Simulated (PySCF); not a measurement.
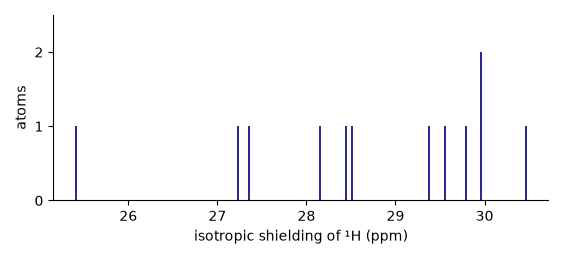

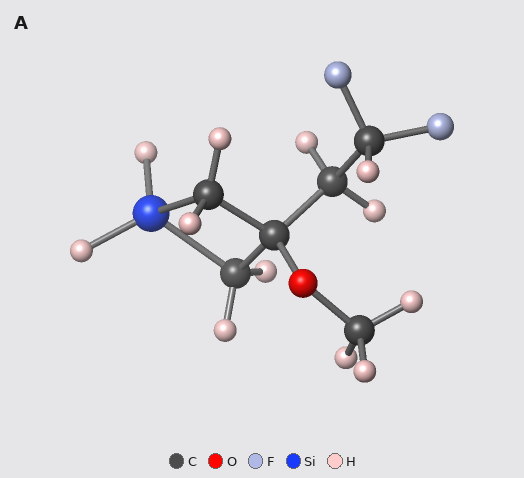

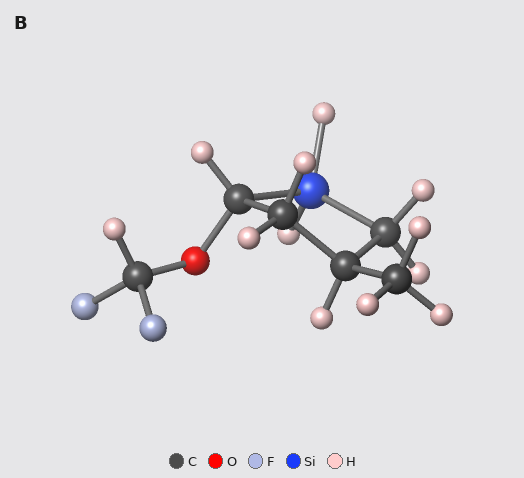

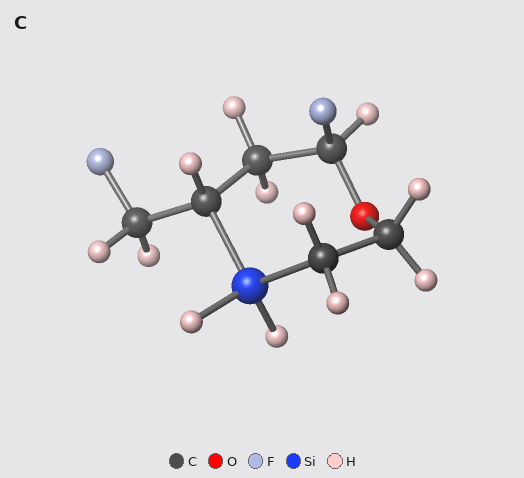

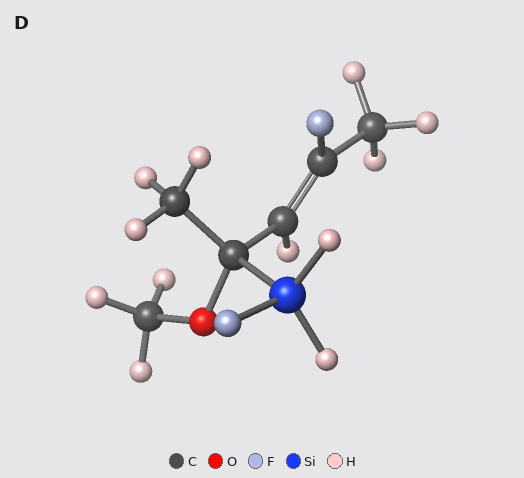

The sticks are computed shieldings of one of the molecules, for one fixed geometry (GFN2-xTB) with near-equal lines merged to their mean. Low shielding means a high chemical shift. Method: GIAO PBE0/pcSseg-1 NMR shielding, non-relativistic, gas phase (PySCF 2.14.0).

> Which molecule gives this pattern?

A, `COC1(CC(F)F)C[SiH2]C1`. Its 12 H atoms give lines at 25.41, 27.24, 27.36, 28.15, 28.44, 28.52, 29.37, 29.56, 29.79, 29.96 (2 atoms), 30.47 ppm.

The geometry is semi-empirical. Around Si such bond lengths and angles can be off by a tenth of an ångström or more and by several degrees, and values that hang on the shape move with them.

Run times: 4 timed runs behind this (PBE0/pcSseg-1 NMR shielding; inputs of 22 atoms) took 2.2 to 3.1 min of wall time each, on one thread of Intel Xeon at 2.5 GHz. The hosts were shared with other jobs, which can slow a run.
